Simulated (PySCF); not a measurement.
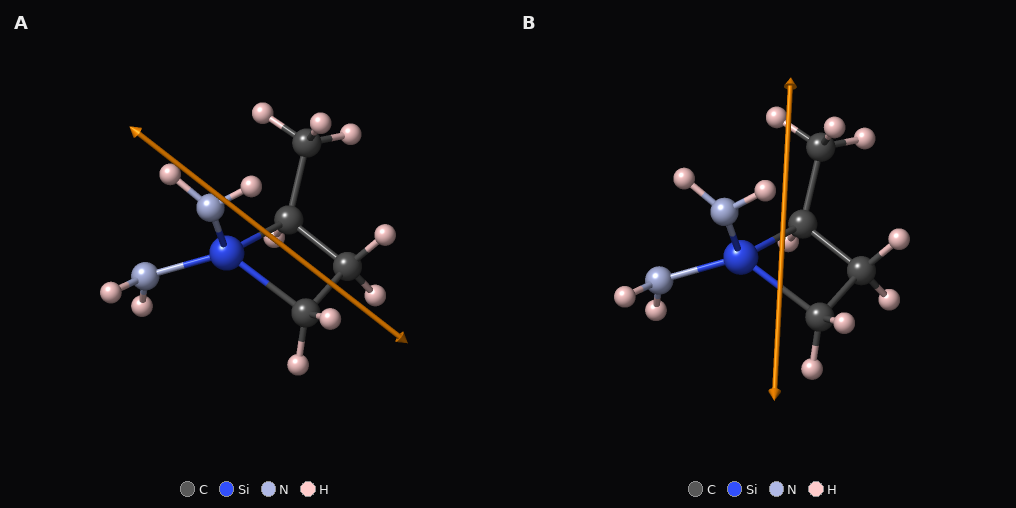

The double arrows show the directions of two transition dipoles from the ground state (lengths mean nothing). Computed geometry: GFN2-xTB optimisation. No frequency run is at hand to confirm it as a minimum. Method: TDDFT PBE0/def2-SVPD, vertical, gas phase, core orbitals frozen in the response (PySCF 2.14.0).

**One belongs to singlet state 1 and one to singlet state 2. Which is which?**

A: state 2, 6.38 eV (194 nm), oscillator strength 0.017, of mixed character, with the largest part HOMO−1 → LUMO (weight 0.47).
B: state 1, 5.92 eV (209 nm), oscillator strength 0.031, mainly HOMO → LUMO (weight 0.98).

The geometry is semi-empirical. Around Si such bond lengths and angles can be off by a tenth of an ångström or more and by several degrees, and values that hang on the shape move with them.

The TDDFT PBE0/def2-SVPD run behind this (19 atoms in its input) took 63 s on one thread of Intel Xeon at 2.7 GHz, with a peak memory of 1 GiB. The host was shared with other jobs.
